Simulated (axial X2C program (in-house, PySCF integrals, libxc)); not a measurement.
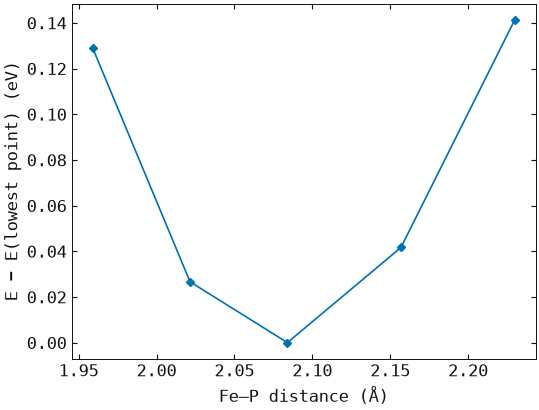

Energy at 5 bond lengths, for one set of occupations held fixed; the line joins the points. A polynomial of degree 3 through 5 points gives rₑ = 2.079 Å, ωₑ = 455.2 cm⁻¹ and Bₑ = 0.1957 cm⁻¹. The minimum lies 2.12 eV below Fe + P⁻, each computed as one determinant at the same level.

Relativistic diatomic calculation, with input and output: FeP⁻

FeP⁻, single determinant with Ω = 4. Computed at this level: PBE0, two-component X2C with atomic mean-field Coulomb and Gaunt terms, Fe dyall-acv3z, P dyall-av3z (cores contracted) (axial X2C program (in-house, PySCF integrals, libxc)).

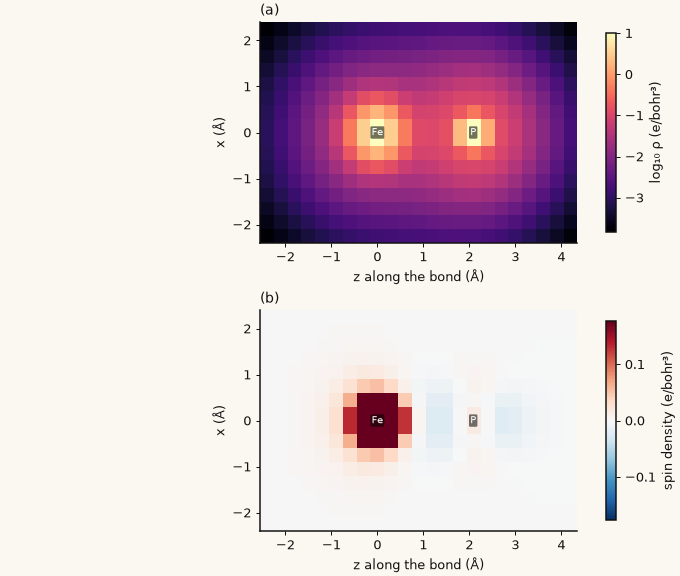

(a) electron density on a logarithmic scale; (b) spin density, in a plane that holds the axis, at 2.08 Å, on points 0.3 Å apart (one half computed, the other mirrored); the structure near the nuclei is finer than these points.

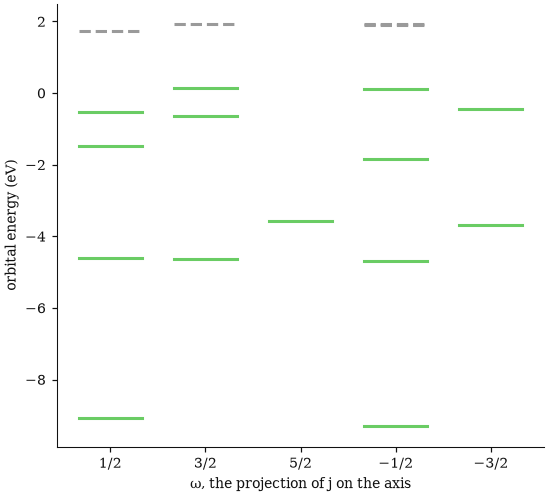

Orbital energies near the frontier at 2.08 Å, filled (solid) and empty (dashed). The highest filled spinor (3/2; 68 % P p, 24 % Fe p) lies at 0.15 eV, the lowest empty one (1/2; 60 % Fe p, 27 % Fe s) at 1.74 eV. A filled level above zero is held only by the finite basis .

These pictures come from the run below.

Input file:
```
{"zs": [26, 15], "q": -1, "bas": ["dyall-acv3z", "dyall-av3z"], "levels": ["PBE0", "HF", "TPSSh"], "cc": true, "r0": 2.11, "thr": -2.0, "nmax": 90, "npts": 10, "nst": 2, "ntry": 6}
```

The line is the task of a batch: nuclear charges, charge, bases, the levels to run, a first guess of the distance and further settings. This report covers PBE0 with spin-orbit coupling. The log is that of the reference distance 2.084 Å.

Launched within a batch (the task file carries these settings):
```bash
python <driver script> task.json out
```

Log:
```
two-component X2C + atomic mean field  PBE0
basis functions 186  fitting functions 991  grid points 5077
iter        total energy     max residual
   1      -1610.669853290     8.86e+00
   2      -1611.934680902     7.41e+00
   3      -1612.762173088     5.07e+00
   4      -1613.766359945     2.94e+00
   5      -1613.874430908     8.31e-01
   6      -1613.978716842     6.99e-01
   7      -1614.034442128     7.52e-01
   8      -1614.101631097     2.87e-01
   9      -1614.109148191     1.59e-01
  10      -1614.114705238     7.98e-02
  11      -1614.116220894     2.53e-02
  12      -1614.117088798     1.80e-02
  13      -1614.117559181     2.96e-02
  14      -1614.117816848     2.11e-02
  15      -1614.117945172     1.41e-02
  16      -1614.118016420     1.27e-02
  17      -1614.118046990     1.02e-02
  18      -1614.118064023     3.19e-03
  19      -1614.118070968     4.40e-03
  20      -1614.118074969     3.28e-03
  21      -1614.118076208     2.63e-03
  22      -1614.118076723     1.81e-03
  23      -1614.118076980     6.07e-04
  24      -1614.118077063     5.08e-04
  25      -1614.118077090     2.19e-04
  26      -1614.118077103     7.24e-05
  27      -1614.118077107     7.45e-05
  28      -1614.118077109     3.10e-05
  29      -1614.118077109     1.39e-05
converged
one-electron -2436.19783726  Coulomb 802.76768018  exact exchange -19.40693732  xc functional -59.91718051  nuclear repulsion 99.03028419  atomic mean-field constant -0.39408639
```

The points of the curve:

| R (Å) | E (hartree) | dipole (D; origin at the first atom, positive when the second is positive) | highest filled (eV) | lowest empty (eV) |
| --- | --- | --- | --- | --- |
| 1.959 | −1614.113336 | −7.86 | 0.16 | 1.78 |
| 2.022 | −1614.117099 | −8.23 | 0.16 | 1.76 |
| 2.084 | −1614.118077 | −8.58 | 0.15 | 1.74 |
| 2.157 | −1614.116546 | −8.97 | 0.15 | 1.71 |
| 2.230 | −1614.112885 | −9.34 | 0.15 | 1.68 |

Key numbers:

| quantity | value |
| --- | --- |
| outcome | converged; a filled level lies above zero |
| bond length rₑ | 2.079 Å |
| ωₑ | 455.2 cm⁻¹ |
| energy at the minimum | −1614.11808 hartree |
| depth below the fragments | 2.12 eV |
| hardware | 1 thread of AMD EPYC (Zen 3), 24 GiB of memory available, shared host |
| wall time | 11 s |
| peak memory | 0.85 GiB |

Notes:

The highest filled level (PBE0, up to 0.16 eV) lies above zero. That is common for anions, where the functional's self-interaction leaves the outer electrons unbound; only the finite basis holds them, so such levels depend on it. Caveats: 5 of the 10 points asked for were kept.
